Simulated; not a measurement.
**Single-point calculation of HoRh (part 1 of 3)**

The run: single-point calculation of HoRh (Pm-3m, 2 atoms in the cell). Method and program: DFT, r2SCAN, plane waves, PAW.

The structure was built on a prototype by a generator; it need not be a known phase. The run did not end well. Figures and captions count atoms from 1; the log counts them from 0 in places.

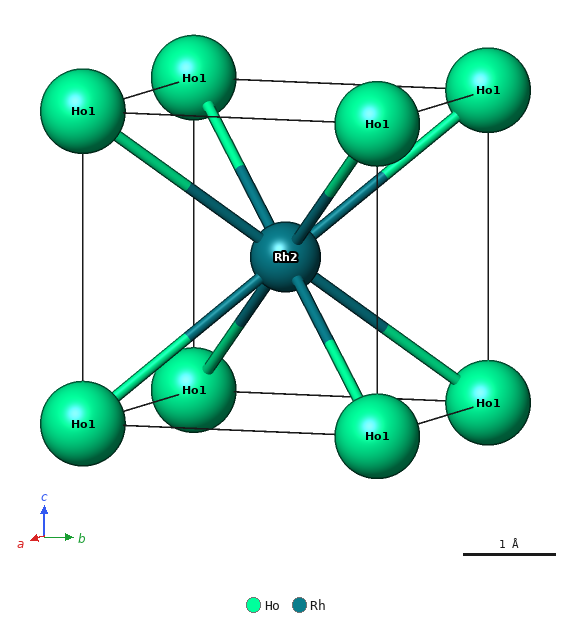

**Figure 1.** The structure as given in the input (ball-and-stick view of the cell of the calculation, seen slightly off an axis; atoms are numbered from 1 in the order of the input). An atom can appear more than once, as a periodic image. Near neighbours in the periodic cell (some may lie outside the picture): Ho has 8 Rh at 2.96 Å; Rh has 8 Ho at 2.96 Å.

Outcome

| quantity | value |
| --- | --- |
| outcome | stopped at the time limit |
| space group (tolerance 0.01 Å) | Pm-3m (221) |
| electrons treated | 38 |
| free energy | −17749.0319 eV |
| Fermi energy | 17.485 eV |
| net moment of the cell | 3.94 μB |
| integrated absolute moment | 4.17 μB |
| pressure | −3.52 GPa |
| largest force (length of the vector) | under 0.001 eV/Å |
| hardware | 2 threads of Arm Neoverse V2, 24 GiB of memory available, shared host |
| wall time | 3.8 min (CPU time 7.5 min) |
| peak memory | 1.2 GiB |

What went wrong

Settings chosen away from the usual ones: hamiltonian.xc = "r2scan". The run was cut off by its time limit, so the output is incomplete. The program warns: the cutoff is below the recommended one; the search outside the symmetry group is no proof of a minimum; the state was not tested for a lower one.

The input
```yaml
crystal:
  lattice:
    - [3.422760388, 0.0, 0.0]
    - [0.0, 3.422760388, 0.0]
    - [0.0, 0.0, 3.422760388]
  atoms:
    - { symbol: Ho, position: [0.0, 0.0, 0.0], spin: 4.0 }
    - { symbol: Rh, position: [0.5, 0.5, 0.5] }
basis:
  ecutwfc: 420
  ecutrho_ratio: 4
kpoints:
  mp_grid: { grid: [10, 10, 10] }
hamiltonian:
  xc: r2scan
scf:
  occupations: { method: gaussian, width: 0.05 }
output:
  forces: true
  stress: true
magnetization:
  spin_polarized: true
```

Run as:
```bash
dft run input.yaml --threads 2 --pin off --max-ram 2662MiB --backend cpu --events-out ev --progress --plain --runs-dir out
```

What the program printed
```
Warning: basis.ecutwfc = 420 eV is below the records' recommended 500 eV, and the density's cutoff is lower with it unless basis.ecutrho_ratio is high enough to keep the records' density cutoff: compare with a run at a higher cutoff
Warning: basis.ecutrho_ratio = 4 (ecutrho = 1680 eV) is below the records' recommended 2000 eV
Engine: dft, aarch64-unknown-linux-gnu
Pseudopotentials: kind: paw
Pseudopotential: Ho, paw, valence charge 21, recommended cutoff 500 eV (meta_gga), Ho.paw
Pseudopotential: Rh, paw, valence charge 17, recommended cutoff 500 eV (meta_gga), Rh.paw
Functional definition: r2SCAN
  parameter k0 = 0.174
  parameter k1 = 0.065
  parameter a1 = 4.9479
  exchange = r2scan_x(k0 = k0, k1 = k1, a1 = a1)
  correlation = r2scan_c
Crystal: 2 atoms, lattice volume = 40.099 Å³
Basis set: ecut = 420 eV, 751 PW (Γ), exchange–correlation on 96×96×96 points (64 copies of the dense FFT grid, shifted against one another)
Bands: 26, of which v1, the nominal top of the filled ones, is band 19 counted from 1 (18 counted from 0)
Symmetry: 48 space group operations
Space group: Pm-3m (ITA 221), of the structure as read, at distance tolerance 3.4e-5 Å
Magnetic group: BNS 221.92 (UNI 1594), of the structure as read, at distance tolerance 3.4e-5 Å
k-points: 56 of 1000
Non-local potential: Ho, projectors of the file, l = 0: 3, l = 1: 2, l = 2: 2, l = 3: 3
Non-local potential: Rh, projectors of the file, l = 0: 3, l = 1: 2, l = 2: 2, l = 3: 1
PAW form: soft (Blöchl's): semilocal exchange-correlation on the pseudo side does not see the compensation charge
PAW frozen core: Ho, regenerated for the run's functional (the file was generated under x = pbe(κ = 0.804, μ = 0.2195149727645171), c = pbe(β = 0.06672455060314922))
PAW frozen core: Rh, regenerated for the run's functional (the file was generated under x = pbe(κ = 0.804, μ = 0.2195149727645171), c = pbe(β = 0.06672455060314922))
PAW one-centre angular grid: Ho, 2702 points (default); XC on 160 Gauss nodes
PAW one-centre angular grid: Rh, 590 points (default); XC on 160 Gauss nodes
Initial density: superposition of atomic densities (chi_scale 0.1, normalization cell, long waves kept (reshape's long-wave potential 0.00 eV rms))
Starting moments: Σ|m| = 4 μB on 1 of 2 sites
Initial wavefunctions: pseudopotential atomic-orbital guess
Functional: x = r2scan, c = r2scan; τ floored in thin density (d = 2e-4 eV/Å³)
```
